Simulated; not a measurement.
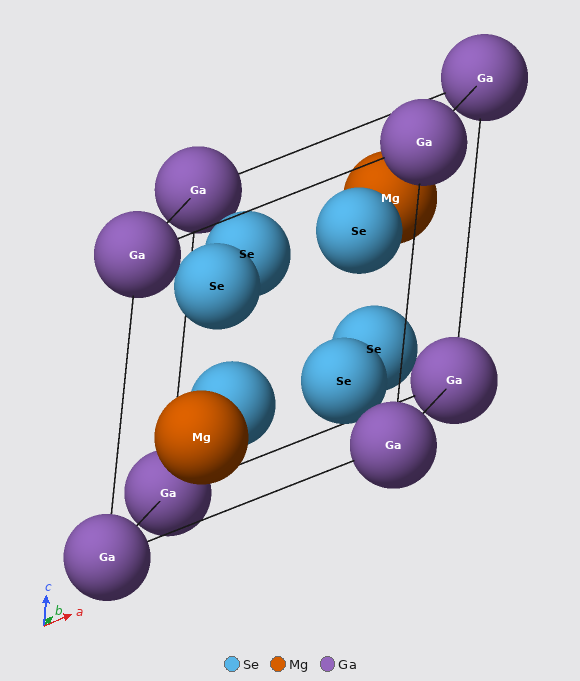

Crystal structure, spheres-only style, seen slightly off an axis. The frame is the simulation cell; atoms at its boundary are shown with their periodic copies.

```
CELL_PARAMETERS angstrom
0.00000 3.71149 3.71149
3.71149 0.00000 3.71149
3.71149 3.71149 0.00000
ATOMIC_POSITIONS crystal
Se 0.74800 0.25200 0.25200
Se 0.25200 0.74800 0.25200
Se 0.25200 0.74800 0.74800
Se 0.74800 0.25200 0.74800
Se 0.25200 0.25200 0.74800
Se 0.74800 0.74800 0.25200
Mg 0.25000 0.25000 0.25000
Mg 0.75000 0.75000 0.75000
Ga 0.00000 0.00000 0.00000
```

Setup: DFT, PAW plane waves, PBE; an energy cutoff of 420 eV, Brillouin-zone sampling on an 8×8×8 mesh, Fermi-Dirac smearing of 0.1 eV, no spin polarisation. The pressure of the cell is 190 GPa.

**How charged are the atoms, by the Bader scheme?**

Mg +1.58 e; Ga +0.63 e; Se -0.63 e.

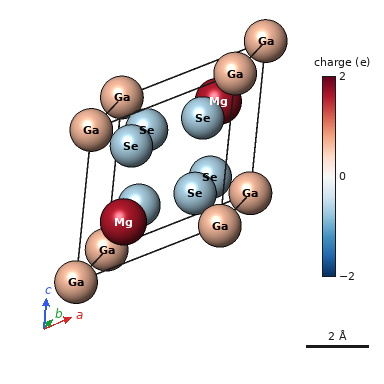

The atoms coloured by those charges.

Provenance: a generated cell, made by putting these elements into a known structure type (the compound may or may not exist in this form); not relaxed. It was run through an electronic-structure code as a DFT input.

At this level of theory the cell isn't at rest (compressed, at 190 GPa and forces up to 14.5 eV/Å), so its distances can differ from those at equilibrium, the more so the softer the solid.

The run behind this (9 atoms in its input) took 65 s on one thread (processor not recorded). The program was a development build.
